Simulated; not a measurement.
Run report: AlN, single-point calculation

- system: AlN (slab, 2 atoms in the cell)
- method: DFT PBE+D3(BJ), scalar-relativistic, plane waves, PAW, no spin polarisation

Figures and captions count atoms from 1; the log counts them from 0 in places.

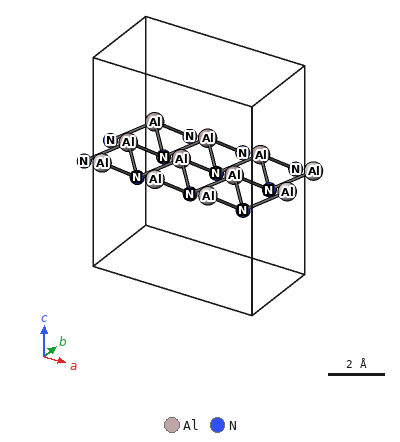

Figure 1. The structure (ball-and-stick view of the 3 × 2 repeat of the cell, with the vacuum cut short, seen slightly off an axis; neighbours outside the cell are drawn fainter). Near neighbours in the crystal (not all of them lie inside the picture): Al has 3 N at 1.89 Å; N has 3 Al at 1.89 Å.

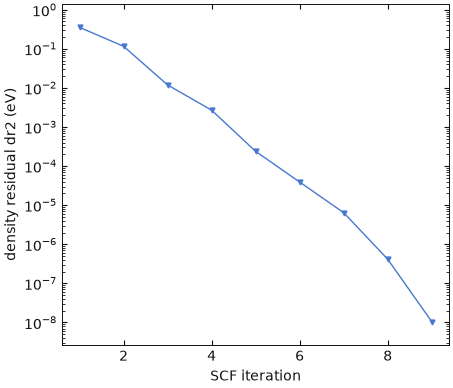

Figure 2. Convergence of the self-consistent field: density residual dr2 against the SCF iteration. The residual falls at every step.

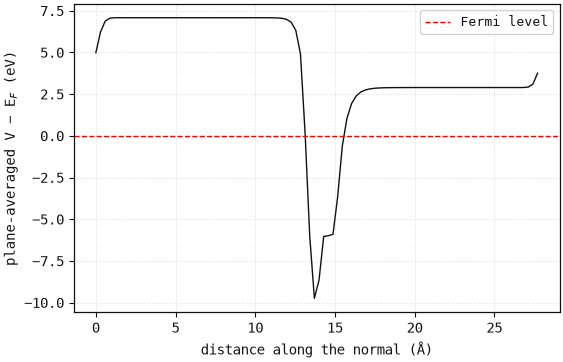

Figure 3. Plane average of the electrostatic potential energy of an electron across the cell, from the Fermi level. The vacuum level lies 2.89 eV above the Fermi level on the upper side and 7.08 eV on the lower.

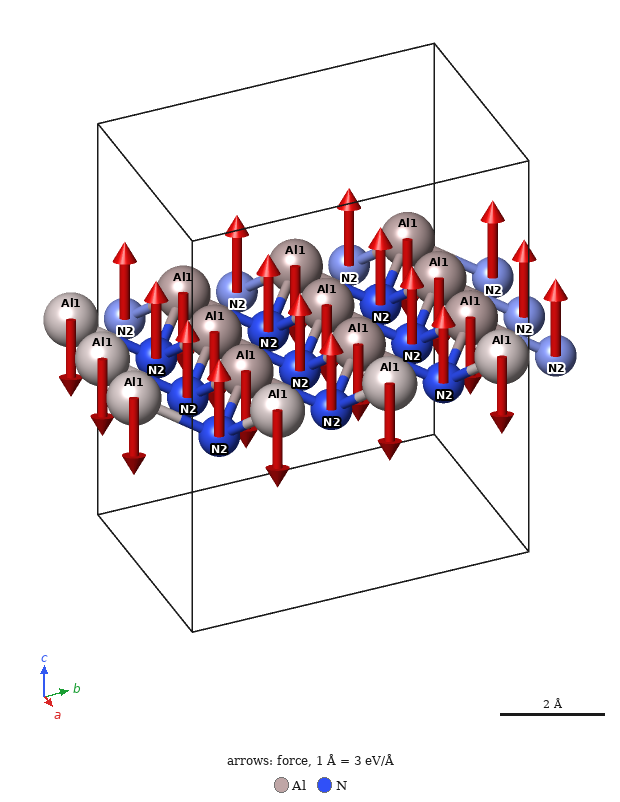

Figure 4. Forces on the atoms as red arrows (ball-and-stick view of the 3 × 3 repeat of the cell, with the vacuum cut short, seen slightly off an axis; neighbours outside the cell are drawn fainter; atoms are numbered from 1 in the order of the input). The largest act on N2 (4.65 eV/Å); Al1 (4.65 eV/Å). The geometry is not a stationary point of this energy.

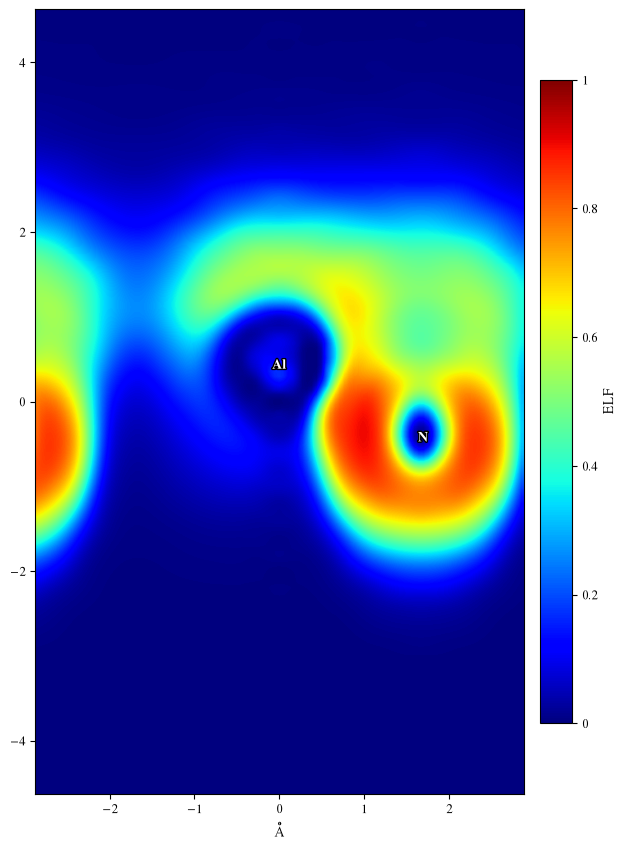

Figure 5. ELF on the (110) plane of the calculation cell, a cut from vacuum to vacuum. The section cuts through Al and N sites. Al–N (1.89 Å): the ELF is about 0.85 at the midpoint. In a PAW calculation such maps are meaningful between the atoms, not at the nuclei.

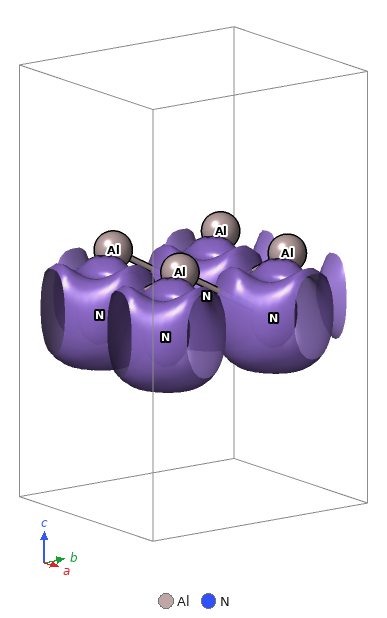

Figure 6. Isosurface of the electron localisation function at 0.7 (purple), seen slightly off an axis. Only the valence region is drawn (cores and ρ < 0.01 e/Å³ removed). Sticks mark near contacts. Counts are for one cell; the picture repeats the cell along the surface. Along the contacts the grid gives the following. Al–N (1.89 Å): the ELF is about 0.85 at the midpoint.

The input and output of the run follow.

Input
```yaml
crystal:
  lattice:
    - [2.926, 0.0, 0.0]
    - [-1.463, 2.5339903315, 0.0]
    - [0.0, 0.0, 28.0]
  atoms:
    - { symbol: Al, position: [0.3333333333, 0.6666666667, 0.5153035714] }
    - { symbol: "N", position: [0.6666666667, 0.3333333333, 0.4846964286] }
  periodic: [true, true, false]
basis:
  ecutwfc: 420
kpoints:
  mp_grid: { grid: [9, 9, 1] }
hamiltonian:
  xc: pbe
  dispersion: d3bj
scf:
  occupations: { method: gaussian, width: 0.02 }
output:
  forces: true
  stress: true
  eigenvalues: true
  write_density: true
  write_potential: true
  elf: true
  volumetric_format: npy
```

Launch command:
```bash
dft run input.yaml --threads 1 --pin off --max-ram 3072MiB --backend cpu --events-out ev --progress --plain --runs-dir out
```

Output
```
Engine: dft, aarch64-unknown-linux-gnu
Pseudopotentials: kind: paw
Pseudopotential: Al, paw, valence charge 3, recommended cutoff 420 eV (normal), Al.paw
Pseudopotential: N, paw, valence charge 5, recommended cutoff 420 eV (normal), N.paw
Functional definition: PBE
  parameter kappa = 0.804
  parameter beta = 0.06672455060314922
  exchange = pbe_x(kappa = kappa, mu = beta*pi^2/3)
  correlation = pbe_c(beta = beta)
Crystal: 2 atoms, lattice volume = 207.605 Å³
Basis set: ecut = 420 eV, 4017 PW (Γ), exchange–correlation on 40×40×384 points (8 copies of the dense FFT grid, shifted against one another)
Bands: 8, of which v1, the nominal top of the filled ones, is band 4 counted from 1 (3 counted from 0)
Symmetry: 6 space group operations
Space group: P3m1 (ITA 156), of the structure as read, at distance tolerance 5.9e-5 Å
k-points: 12 of 81 (time reversal used)
Non-local potential: Al, projectors of the file, l = 0: 2, l = 1: 2, l = 2: 1
Non-local potential: N, projectors of the file, l = 0: 2, l = 1: 2, l = 2: 1
PAW form: soft (Blöchl's): semilocal exchange-correlation on the pseudo side does not see the compensation charge
PAW one-centre angular grid: Al, 110 points (default); XC on 64 Gauss nodes
PAW one-centre angular grid: N, 110 points (default); XC on 64 Gauss nodes
Initial density: superposition of atomic densities (neutral atoms: chi_scale 0, normalization atom), corrected by the library's trained network
Initial wavefunctions: pseudopotential atomic-orbital guess
Functional: x = pbe(κ = 0.804, μ = 0.2195149727645171), c = pbe(β = 0.06672455060314922)
SCF iter   1: F=—  HF=-921.250557 eV  |F-HF|=—  |Δ(HF+E_count)|=         —  Δρ=6.32e-3  dr2=3.54e-1  ethr=1.77e-3  ⟨swp⟩=11.7  Hψ=1261  notcnv=0
preconditioner: auto → LDOS  [insulator: Δε(μ)=0.032 eV  Ē_g=10.356 eV  σ=0.020 eV  W_gap=0.72  n_scr=14 (ndim 8)  ℏωp=7.3 eV  f_vac=0.795  D(μ)=1.04/eV (n_scr^D=8)  ε∞_Penn≈1.5  β→1.0]
SCF iter   2: F=—  HF=-921.216680 eV  |F-HF|=—  |Δ(HF+E_count)|=   3.39e-2  Δρ=3.99e-3  dr2=1.16e-1  ethr=1.77e-3  ⟨swp⟩=2.6  Hψ=257  notcnv=0
SCF iter   3: F=—  HF=-921.206321 eV  |F-HF|=—  |Δ(HF+E_count)|=   1.04e-2  Δρ=1.12e-3  dr2=1.19e-2  ethr=1.45e-3  ⟨swp⟩=2.8  Hψ=170  notcnv=0
SCF iter   4: F=—  HF=-921.207319 eV  |F-HF|=—  |Δ(HF+E_count)|=   9.98e-4  Δρ=5.01e-4  dr2=2.69e-3  ethr=1.48e-4  ⟨swp⟩=3.8  Hψ=207  notcnv=0
SCF iter   5: F=—  HF=-921.207726 eV  |F-HF|=—  |Δ(HF+E_count)|=   4.07e-4  Δρ=1.09e-4  dr2=2.38e-4  ethr=3.36e-5  ⟨swp⟩=3.2  Hψ=183  notcnv=0
SCF iter   6: F=—  HF=-921.207771 eV  |F-HF|=—  |Δ(HF+E_count)|=   4.49e-5  Δρ=7.08e-5  dr2=3.91e-5  ethr=2.97e-6  ⟨swp⟩=2.8  Hψ=199  notcnv=0
SCF iter   7: F=—  HF=-921.207791 eV  |F-HF|=—  |Δ(HF+E_count)|=   1.95e-5  Δρ=4.05e-5  dr2=6.43e-6  ethr=4.88e-7  ⟨swp⟩=2.4  Hψ=183  notcnv=0
SCF iter   8: F=—  HF=-921.207795 eV  |F-HF|=—  |Δ(HF+E_count)|=   4.14e-6  Δρ=9.65e-6  dr2=4.14e-7  ethr=8.04e-8  ⟨swp⟩=2.4  Hψ=185  notcnv=0
SCF iter   9: F=-921.207796 eV  HF=-921.207796 eV  |F-HF|=2.32e-8  |Δ(HF+E_count)|=   6.35e-7  Δρ=1.92e-6  dr2=1.05e-8  ethr=1.25e-9  ⟨swp⟩=17.6  Hψ=992  notcnv=0
SCF 1 converged in 9 iterations: F = -921.207796 eV  dr2 = 1.05e-8
  greatest PAW one-centre occupation: 0.822 electrons in one spin orbital (limit 2), on the N atom at site 1 (counted from 0), in its partial waves of l = 0
WARN: The output density's exchange-correlation potential varies sharply where the density is thin. Do not read a vacuum level from v_tot or v_xc, or from such a field of the output density. On a cell that repeats whose density bears no net charge and no dipole along the vacuum's axis use v_es (v_loc + v_h of the components); under efield.dipole_correction with no amplitude use v_es + v_field, which holds any external_charges[].barrier, or the levels of the report's work_function block, which leave it out; under a non-zero efield.amplitude the vacuum is tilted and has no level; on a cell that repeats and bears such a dipole with no correction it is tilted too, and efield.dipole_correction with no amplitude gives each side of its ramp a level where efield: is served; in a cell that repeats whose density bears a net charge (total_charge, or a fill off its count) it is curved and has none; of a slab under crystal.periodic whose density bears no net charge use v_es, which has a level on each side, short of where the two are joined; of another it falls or rises all the way out and has none; of a slab beside external_charges read slab_vacuum_level instead, which it has where they leave it neutral. The grid or the basis barely resolves most such structure, and the values can differ between equally converged runs; as a rule a tighter scf.convergence.dr2_threshold does not remove it. Where the density itself ripples (under the LDA too) a higher basis.ecutwfc lessens it. The files hold the spikes' plane waves up to the density's cutoff. Files: v_tot_of_output_density and the like, and their columns of v_z.tsv (output.write_potential); v_xc_of_output_density and the like, and their columns of v_comp_z.tsv (output.write_potential_components). Measured: with its Gaussian average of σ = 0.25 Å subtracted twice, the exchange-correlation potential is over 0.1 eV at 6 of the grid points where the equally averaged density (valence and model cores) is under 1e-3 e/Å³, and 0.241 eV at the most among them, at an averaged density of 1.2e-8 e/Å³. See output.write_potential in the manual, Limitations
SCF converged after 9 iterations
Free energy (F): -921.207796 eV
Harris-Foulkes:  -921.207796 eV  (|F-HF|=2.32e-8)
Internal energy: -921.207271 eV  (E = F + TS)
E sigma→0 (E₀):  -921.207533 eV
Entropy (-TS):   -0.000525 eV (-0.263 meV/atom)
Fermi energy:    -4.987923 eV
--- Per-component energies (eV) ---
  E_band       = -82.241731
  E_kinetic    = 151.809160
  E_local      = -5112.430108  (includes V_loc(G=0)·N_el)
  E_nonlocal   = 56.820340
  E_hartree    = 2473.951538
  E_xc         = -98.928745
  E_vxc        = -103.987413  (∫ρ·V_xc dr)
  E_paw        = -594.313408  (= ΣΔE_a)
  E_vpaw       = -22.354136  (= ΣTr[D̂ρ^β])
  E_aug_tail   = 0.000090  (compensation charges beyond the density's cutoff)
  E_ewald      = 2202.092025
  E_disp       = -0.208163  (pairwise vdW)
  E_smearing   = -0.000525  (= −TS)
  E_closure    = 0.000000  (closes the sum)
  Σ components = -921.207796   (vs F -921.207796, Δ=0.00e0)
--- Forces (eV/Å), atoms counted from 1 ---
  atom   1  Al    -0.00000000     0.00000000    -4.64956144
  atom   2  N      0.00000000    -0.00000000     4.64964389
  max |Σ_I F_I| component: 8.24e-5 eV/Å
--- 2D stress c σ (N/m, compression-positive) ---
        4.698482      -0.000000       0.000000
        0.000000       4.698482       0.000000
        0.000000       0.000000       0.000000
  P = ½ c Tr σ = 4.6985 N/m
--- Band table (eV; the first three rows and the last of 12) ---
  k-point 0: bands = ["-19.6220", "-10.0305", "-5.2916", "-4.9440", "-4.9440", "-2.3763 (-2.3850°)", "-1.5144", "-0.3341"]
  k-point 1: bands = ["-19.4585", "-9.8191", "-5.7887", "-5.0811", "-4.9742", "-2.0855 (-2.0942°)", "-1.2228", "-0.0363"]
  k-point 2: bands = ["-19.0048", "-9.2611", "-7.1873", "-5.4048", "-4.5447", "-1.2549 (-1.2618°)", "-0.3772", "0.7982"]
  k-point 11: bands = ["-17.5817", "-8.8693", "-8.8511", "-6.3416", "-2.2645", "-1.5044", "0.7318", "4.7910"]
  ° read free of the cell's end (the report's vacuum.weakly_bound_levels)
```

Key numbers

| quantity | value |
| --- | --- |
| outcome | converged |
| electrons treated | 8 |
| free energy | −921.2078 eV |
| work function, top face | 2.89 eV |
| work function, bottom face | 7.08 eV |
| Fermi energy | −4.988 eV |
| gap on the k-point mesh | none (metallic) |
| work function (upper face) | 2.89 eV |
| largest force (length of the vector) | 4.650 eV/Å |
| hardware | 1 thread of Arm Neoverse V1, 24 GiB of memory available, shared host |
| wall time | 4.2 s |
| peak memory | 0.36 GiB |

Notes

The program warns: the exchange-correlation potential is rough where the density is thin.
